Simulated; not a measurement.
# 5-layer 1T-MgBr2 (AA) in a perpendicular field, part 2 of 3

Aim: how the 5-layer 1T-MgBr2 (AA) screens a field along its normal, and what the field does to its bands. A positive field points along +c.

Plane-wave DFT, PBE-D3(BJ), built-in PAW.

So far. Step 2 (Relaxation): The lattice constant a goes from 3.880 to 3.820 Å.

### 3. Single point, field 0, start network

A sawtooth potential applies the field, turning back in the middle of the vacuum. With the dipole correction the typed value is the field outside the slab. The induced dipole is small, so the SCF threshold is tight.

The cell differs from the one that the last finished run ended in (c 81.381 → 46.174 Å).

The input, input.yaml:

```yaml
crystal:
  lattice:
    - [3.8203897352, 0.0, 0.0]
    - [-1.9101948676, 3.308554563, 0.0]
    - [0.0, 0.0, 46.1737625644]
  atoms:
    - { symbol: Br, position: [0.6666666667, 0.3333333333, 0.1949158895] }
    - { symbol: Mg, position: [0.0, 0.0, 0.227772417] }
    - { symbol: Br, position: [0.3333333333, 0.6666666667, 0.2605299436] }
    - { symbol: Br, position: [0.6666666667, 0.3333333333, 0.3312662943] }
    - { symbol: Mg, position: [0.0, 0.0, 0.3639963563] }
    - { symbol: Br, position: [0.3333333333, 0.6666666667, 0.396724042] }
    - { symbol: Br, position: [0.6666666667, 0.3333333333, 0.4672744223] }
    - { symbol: Mg, position: [0.0, 0.0, 0.5] }
    - { symbol: Br, position: [0.3333333333, 0.6666666667, 0.5327255777] }
    - { symbol: Br, position: [0.6666666667, 0.3333333333, 0.603275958] }
    - { symbol: Mg, position: [0.0, 0.0, 0.6360036437] }
    - { symbol: Br, position: [0.3333333333, 0.6666666667, 0.6687337057] }
    - { symbol: Br, position: [0.6666666667, 0.3333333333, 0.7394700564] }
    - { symbol: Mg, position: [0.0, 0.0, 0.772227583] }
    - { symbol: Br, position: [0.3333333333, 0.6666666667, 0.8050841105] }
kpoints:
  mp_grid: { grid: [12, 12, 1] }
  band_path:
    path: [[0, 0, 0], [0.5, 0, 0], [0.33333333, 0.33333333, 0], [0, 0, 0]]
    npoints: 16
hamiltonian:
  xc: pbe
  dispersion: d3bj
scf:
  occupations: { method: fermi_dirac, width: 0.02585 }
  convergence: { dr2_threshold: 1.0e-10 }
efield:
  axis: 3
  dipole_correction: true
  ramp_position: 0.97
  ramp_width: 0.06
  amplitude: 0
output:
  dos: { projected: true, e_range: [-6, 5] }
  write_potential: true
  write_density: true
  volumetric_format: npy
  elf: true
```

Command:

```console
dft run input.yaml --threads 4 --pin off --max-ram 16384MiB --backend cpu --events-out ev --progress --plain --runs-dir out
```

Numbers of over 12 decimals in the logs are rounded to 6 here.

The log of the run:

```text
[...]
Crystal: 15 atoms, lattice volume = 583.635 Å³
Basis set: ecut = 420 eV, 11399 PW (Γ)
Bands: 75, of which v1, the nominal top of the filled ones, is band 60 counted from 1 (59 counted from 0)
Symmetry: 6 space group operations
k-points: 19 of 144 (time reversal used)
[...]
SCF iter   1: F=—  HF=-37476.967022 eV  |F-HF|=—  |Δ(HF+E_count)|=         —  Δρ=4.77e-4  dr2=2.70e-3  ethr=1.77e-3  p=0.000 e·Å  D=7.34e-14 V/Å  ΔV_dip=-0.00 eV  dr2_dipole=2.13e-8  V_vac-E_F(+/−)=4.99/4.99 eV  ⟨swp⟩=12.3  Hψ=8155  notcnv=0  defer=26
efield: sawtooth ramp at fractional position 0.9700 (set: `efield.ramp_position`, or a place that a band, a saddle search or an elastic batch's reference lends), width 0.0600; the density the first Hamiltonian is built on has a dipole p = 0.000 e·Å; the dipole correction subtracts the counter field D = 7.34e-14 V/Å, which shifts the + side's vacuum level by -0.00 eV against the − side's; the planar-averaged density in the ramp window peaks in size at 2.6e-6 e/Å³
[...]
SCF iter   2: F=—  HF=-37476.971015 eV  |F-HF|=—  |Δ(HF+E_count)|=   3.99e-3  Δρ=3.45e-4  dr2=1.12e-3  ethr=2.25e-6  p=-0.000 e·Å  D=-2.42e-5 V/Å  ΔV_dip=0.00 eV  dr2_dipole=1.27e-8  V_vac-E_F(+/−)=5.00/5.00 eV  ⟨swp⟩=3.2  Hψ=3456  notcnv=0  defer=176
[...]
SCF iter   9: F=-37476.971191 eV  HF=-37476.971191 eV  |F-HF|=1.24e-10  |Δ(HF+E_count)|=  1.67e-10  Δρ=6.65e-8  dr2=4.17e-11  ethr=1.00e-12  p=0.000 e·Å  D=7.73e-8 V/Å  ΔV_dip=-0.00 eV  dr2_dipole=1.99e-13  V_vac-E_F(+/−)=4.98/4.98 eV  ⟨swp⟩=15.5  Hψ=7614  notcnv=0
SCF 1 converged in 9 iterations: F = -37476.971191 eV  dr2 = 4.17e-11
[...]
NSCF: frozen V_eff on 49 k-points
efield: sawtooth ramp at fractional position 0.9700 (kept from the solve that this one continues, or follows in the run), width 0.0600; the density the first Hamiltonian is built on has a dipole p = 0.000 e·Å; the dipole correction subtracts the counter field D = 7.73e-8 V/Å, which shifts the + side's vacuum level by -0.00 eV against the − side's; the planar-averaged density in the ramp window peaks in size at 1.4e-6 e/Å³
WARN: The output density's exchange-correlation potential varies sharply where the density is thin. Do not read a vacuum level from v_tot or v_xc, or from such a field of the output density. On a cell that repeats whose density bears no net charge and no dipole along the vacuum's axis use v_es (v_loc + v_h of the components); under efield.dipole_correction with no amplitude use v_es + v_field, which holds any externa [...]
SCF converged after 9 iterations
Free energy (F): -37476.971191 eV
[...]
Internal energy: -37476.971191 eV  (E = F + TS)
E sigma→0 (E₀):  -37476.971191 eV
Fermi energy:    1.789875 eV
Dipole field:    D = -0.000000 V/Å  (p = -0.000001 e·Å, saw-weighted, corrected)
Work function:   Φ+ = 4.9790 eV   Φ− = 4.9790 eV
Levels:          The Fermi level and band energies are counted from a zero that moves with the ramp; work functions are not
[...]
--- Band table (eV; the first three rows and the last of 19) ---
  k-point 0: bands = [... 56 lower, -0.5600, -0.5528, -0.5528, -0.5053, 4.0123, 4.1837, 4.4518, 4.7627, ... 11 higher]
  k-point 1: bands = [... 56 lower, -0.6000, -0.5781, -0.5683, -0.4935, 4.3299, 4.4772, 4.7145, 4.9971, ... 11 higher]
  k-point 2: bands = [... 56 lower, -0.6627, -0.6425, -0.6270, -0.5509, 5.0160, 5.1031, 5.2516, 5.4352, ... 11 higher]
  k-point 18: bands = [... 56 lower, -1.0971, -1.0971, -0.9989, -0.9989, 5.4496, 5.5899, 5.7886, 5.9993, ... 11 higher]
```

Elapsed: 74 s, on 4 threads of Arm Neoverse V1, shared host; peak memory 2.1 GiB; 4.9 min of CPU time.

Reading the cycles: dr2 is the Hartree energy of the density residual (eV), the measure of convergence; HF is the Harris–Foulkes estimate of the energy, which meets the free energy F at convergence.

This step gave:

- dipole along the normal: -8.82e-7 e·Å
- gap along the path: 4.502 eV
- smallest direct gap along the path: 4.518 eV
- ionisation energy, upper face: 7.259 eV
- electron affinity, upper face: 2.757 eV
- gap, the smaller of path and mesh: 4.502 eV

The electron's electrostatic potential energy less the Fermi level oscillates, so the rows of the table below give means over windows of 6.2 Å about each position, cut where the curve ends. Its maxima inside the range that stand out by 2 % of the span (Å: eV): 10.5: -5.83, 13.7: 0.925, 16.7: -5.88, 19.9: 0.887, 23.1: -5.87, 26.3: 0.887, 29.4: -5.88, 32.5: 0.925, 35.6: -5.83. Its minima: 9.8: -6.18, 11.3: -6.19, 16.2: -6.20, 17.5: -6.21, 22.4: -6.21, 23.8: -6.21, 28.7: -6.21, 30.0: -6.20, 34.9: -6.19, 36.4: -6.18.

Running mean over a fixed 2.7 Å (it still follows the layers) of the planar mean; the ramp of the sawtooth is left out. Table of electron's electrostatic potential energy less the Fermi level by z; means over each step:

```
z (Å)  electron's electrostatic potential energy less the Fermi level (eV)
 6.71                                                                 2.03
12.91                                                                -3.27
19.11                                                                -3.30
25.31                                                                -3.30
31.51                                                                -3.29
37.71                                                                -1.08
```

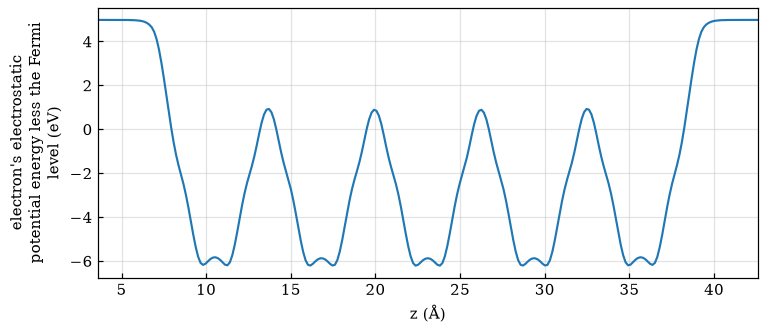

Electron's electrostatic potential energy less the Fermi level against z.

The density of states has structure finer than the step of the table below, so its rows give means over 0.5 eV, whole bins alone (the curve runs from -6 to 4.2 eV). Peaks (eV: height): -5.37: 26.1, -4.95: 29.3, -3.96: 21.0, -3.02: 42.4, -2.77: 51.0, 3.81: 19.6.

The density of states by energy, zero at the Fermi level of the run, which the smearing sets inside the gap; means over each step:

```
energy (eV)  density of states (states/eV a cell)
       -5.5                                  14.9
       -5.0                                  15.3
       -4.5                                  7.43
       -4.0                                  14.3
       -3.5                                  19.9
       -3.0                                  30.1
       -2.5                                  16.7
       -2.0                                     0
       -1.5                                     0
       -1.0                                     0
       -0.5                                     0
        0.0                                     0
        0.5                                     0
        1.0                                     0
        1.5                                     0
        2.0                                8.4e-4
        2.5                                 0.276
        3.0                                  1.76
        3.5                                  8.83
```

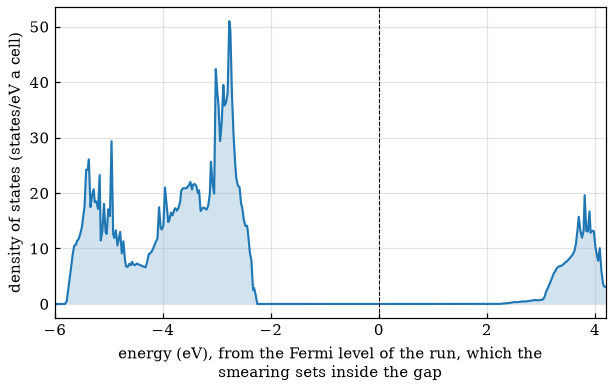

Density of states against energy.

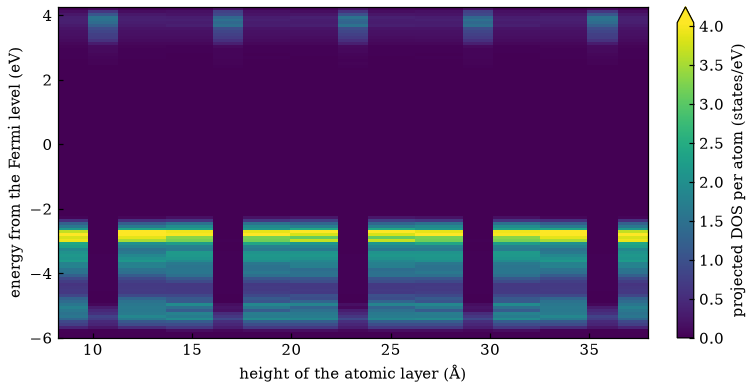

Projected DOS per atom over height of the atomic layer and energy from the Fermi level. Layers: Br Mg Br Br Mg Br Br Mg Br Br Mg Br Br Mg Br from below.

The electronic bands at the labelled points (eV, zero at the Fermi level of the run, which the smearing sets inside the gap):

```
point  band 57  band 58  band 59  band 60  band 61  band 62  band 63  band 64
    Γ    -2.35    -2.34    -2.34    -2.30     2.22     2.39     2.66     2.97
    M    -2.85    -2.80    -2.75    -2.72     3.05     3.06     3.09     3.14
    K    -2.89    -2.89    -2.79    -2.79     3.66     3.80     4.00     4.21
    Γ    -2.35    -2.34    -2.34    -2.30     2.22     2.39     2.66     2.97
```

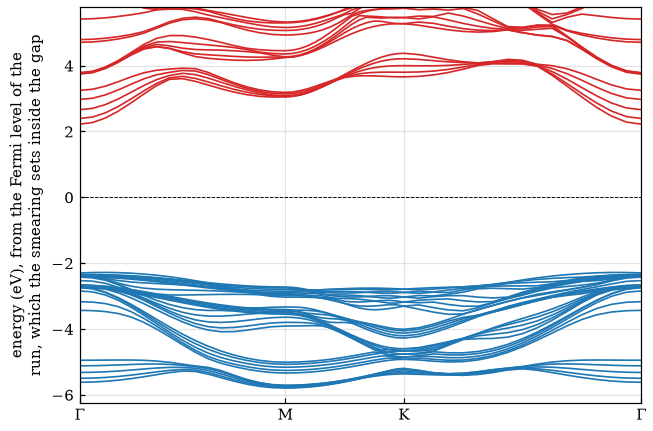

Electronic bands along the path; lines of filled and empty bands in two colours.

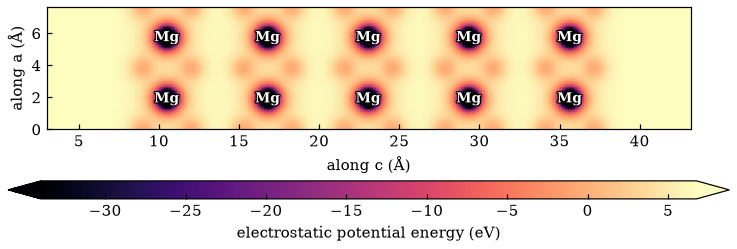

Electrostatic potential energy in the ca plane at fractional y = 0.000, with atoms of Mg within 0.2 Å of it. With pseudopotentials it is smooth inside the atoms' cores, unlike the true potential. The map starts off the cell's origin, so that atoms lie inside it. The far vacuum is left out of the map.

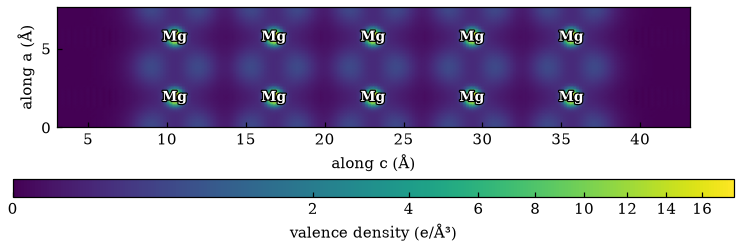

Valence density in the ca plane at fractional y = 0.000, with atoms of Mg within 0.2 Å of it. It is the smooth field of the valence electrons, not physical close to the nuclei. The map starts off the cell's origin, so that atoms lie inside it. The colour scale is stretched toward low values. The far vacuum is left out of the map.

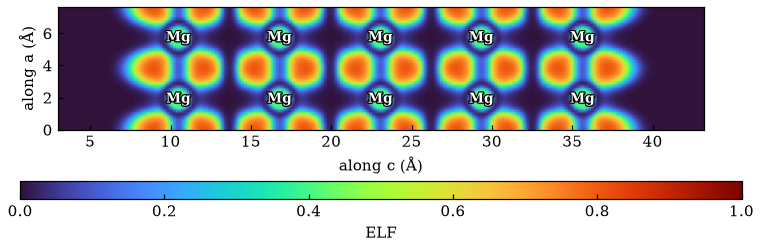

ELF in the ca plane at fractional y = 0.000, with atoms of Mg within 0.2 Å of it. It is the smooth field of the valence electrons, not physical close to the nuclei. The map starts off the cell's origin, so that atoms lie inside it. The far vacuum is left out of the map.

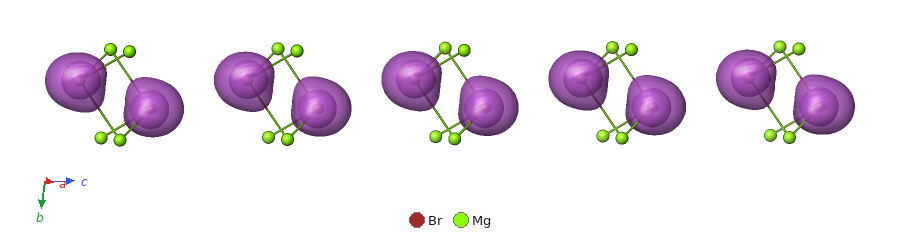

Surface of ELF = 0.83.

The gap is 4.50 eV, with the valence edge 7.26 eV and the conduction edge 2.76 eV under the upper vacuum level.

### 4. Atoms held, field 0.1 V/Å

Edit input.yaml of step 3 so:

```diff
@@ -37,5 +37,4 @@
   ramp_width: 0.06
-  amplitude: 0
+  amplitude: 0.1
 output:
-  dos: { projected: true, e_range: [-6, 5] }
   write_potential: true
@@ -43,2 +42 @@
   volumetric_format: npy
-  elf: true
```

The log of the run:

```text
[...]
Crystal: 15 atoms, lattice volume = 583.635 Å³
Basis set: ecut = 420 eV, 11399 PW (Γ)
Bands: 75, of which v1, the nominal top of the filled ones, is band 60 counted from 1 (59 counted from 0)
Symmetry: 6 space group operations
k-points: 19 of 144 (time reversal used)
[...]
k-point 0: bands = [... 56 lower, -0.3904, -0.3617, -0.1722, -0.1722, 3.8050, 4.1870, 4.4882, 4.7925, ... 11 higher]
  k-point 1: bands = [... 56 lower, -0.4399, -0.4129, -0.2956, -0.1941, 4.1055, 4.4744, 4.7574, 5.0365, ... 11 higher]
  k-point 2: bands = [... 56 lower, -0.6076, -0.4853, -0.3545, -0.2657, 4.7413, 5.0626, 5.2995, 5.5122, ... 11 higher]
  k-point 18: bands = [... 56 lower, -1.0504, -1.0122, -0.7829, -0.7412, 5.2544, 5.5510, 5.7912, 6.0368, ... 11 higher]
[key lines of the parts left out:]
SCF converged after 11 iterations
Free energy (F): -37476.978764 eV
Fermi energy:    1.836909 eV
Dipole field:    D = 0.046958 V/Å  (p = 0.151456 e·Å, saw-weighted, corrected)
```

Wall time 74 s (4 threads); peak memory 1.9 GiB.

The dipole is 0.151 e·Å, and the gap 3.977 eV.

### 5. Single point, field -0.1 V/Å

Edit input.yaml of step 4 so:

```diff
@@ -37,3 +37,3 @@
   ramp_width: 0.06
-  amplitude: 0.1
+  amplitude: -0.1
 output:
```

The log of the run:

```text
[...]
Crystal: 15 atoms, lattice volume = 583.635 Å³
Basis set: ecut = 420 eV, 11399 PW (Γ)
Bands: 75, of which v1, the nominal top of the filled ones, is band 60 counted from 1 (59 counted from 0)
Symmetry: 6 space group operations
k-points: 19 of 144 (time reversal used)
[...]
k-point 0: bands = [... 56 lower, -0.3904, -0.3617, -0.1722, -0.1722, 3.8050, 4.1870, 4.4882, 4.7925, ... 11 higher]
  k-point 1: bands = [... 56 lower, -0.4399, -0.4129, -0.2956, -0.1941, 4.1055, 4.4744, 4.7574, 5.0365, ... 11 higher]
  k-point 2: bands = [... 56 lower, -0.6076, -0.4853, -0.3545, -0.2657, 4.7413, 5.0626, 5.2995, 5.5122, ... 11 higher]
  k-point 18: bands = [... 56 lower, -1.0504, -1.0122, -0.7829, -0.7412, 5.2544, 5.5510, 5.7912, 6.0368, ... 11 higher]
[key lines of the parts left out:]
SCF converged after 11 iterations
Free energy (F): -37476.978764 eV
Fermi energy:    1.836909 eV
Dipole field:    D = -0.046958 V/Å  (p = -0.151456 e·Å, saw-weighted, corrected)
```

Elapsed: 76 s, on 4 threads; peak memory 1.9 GiB; 5 min of CPU time.

The dipole is -0.151 e·Å, and the gap 3.977 eV.

### 6. Atoms held, field 0.2 V/Å

Edit input.yaml of step 5 so:

```diff
@@ -37,3 +37,3 @@
   ramp_width: 0.06
-  amplitude: -0.1
+  amplitude: 0.2
 output:
```

The log of the run:

```text
[...]
Crystal: 15 atoms, lattice volume = 583.635 Å³
Basis set: ecut = 420 eV, 11399 PW (Γ)
Bands: 75, of which v1, the nominal top of the filled ones, is band 60 counted from 1 (59 counted from 0)
Symmetry: 6 space group operations
k-points: 19 of 144 (time reversal used)
[...]
k-point 0: bands = [... 56 lower, -0.1136, -0.0765, 0.2309, 0.2309, 3.4596, 4.0597, 4.5042, 4.7756, ... 11 higher]
  k-point 1: bands = [... 56 lower, -0.1682, -0.0807, 0.0562, 0.2072, 3.7471, 4.3333, 4.7717, 5.0462, ... 11 higher]
  k-point 2: bands = [... 56 lower, -0.3737, -0.2710, -0.0293, 0.1326, 4.3525, 4.8824, 5.2882, 5.3916, ... 11 higher]
  k-point 18: bands = [... 56 lower, -0.8880, -0.8133, -0.4442, -0.3656, 4.9226, 5.3878, 5.7904, 6.1948, ... 11 higher]
[key lines of the parts left out:]
SCF converged after 11 iterations
Free energy (F): -37477.001484 eV
Fermi energy:    1.865022 eV
Dipole field:    D = 0.093929 V/Å  (p = 0.302955 e·Å, saw-weighted, corrected)
```

It took 76 s on 4 threads; peak memory 1.9 GiB; 5 min of CPU time.

The dipole is 0.303 e·Å, and the gap 3.229 eV.

[end of part 2 of 3]

[Logs are printed without paths, hosts, clocks, repeated set-up lines and the standing remarks that a program may print on its own settings, such as how far it seeks lower states.]

[Hosts, paths, dates, database ids (printed as entryN), source tags and the programs' standing remarks are cut or masked in the printed files.]

[Maps of the electrostatic potential energy from the program leave out the sawtooth potential of an applied field or a dipole correction, so their vacuum need not be flat; planar profiles and work functions include it.]
